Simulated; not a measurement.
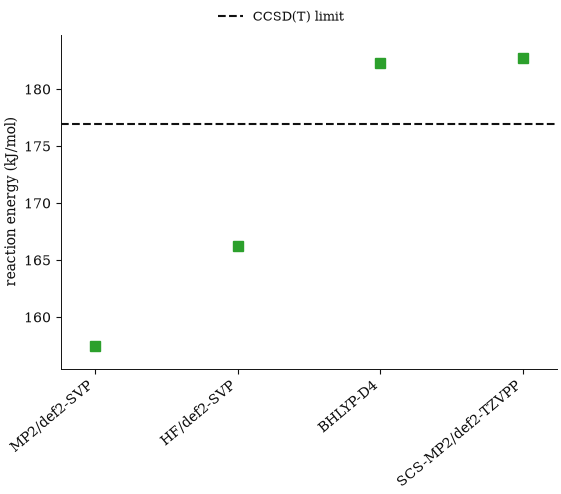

Electronic reaction energy of CH₂F₂SSi (F[Si]1(F)CS1) + CH₆AlFSi (F[CH]([AlH2])[SiH3]) → CH₅FSSi₂ (F[Si]1([SiH3])CS1) + CH₃AlF₂ (F[CH](F)[AlH2]) (SMILES in brackets) at several levels (functionals in def2-TZVPP unless a basis is named), isolated molecules at PBE0-D4 triple-zeta geometries, minima by their frequencies, no zero-point or thermal terms. The line is frozen-core CCSD(T) at the basis limit (MP2 extrapolated from triple and quadruple zeta, plus CCSD(T) less MP2 in a smaller set). The distance of MP2/def2-SVP, HF/def2-SVP and SCS-MP2/def2-TZVPP to the limit includes basis error.

What range do the values span, the line included?

From 157.5 kJ/mol (MP2/def2-SVP) to 182.7 kJ/mol (SCS-MP2/def2-TZVPP).

Give the values.

```csv
level,kJ/mol,less CCSD(T) limit
MP2/def2-SVP,157.5,−19.5
HF/def2-SVP,166.2,−10.7
BHLYP-D4,182.3,5.4
SCS-MP2/def2-TZVPP,182.7,5.8
CCSD(T) limit,176.9,0.0
```
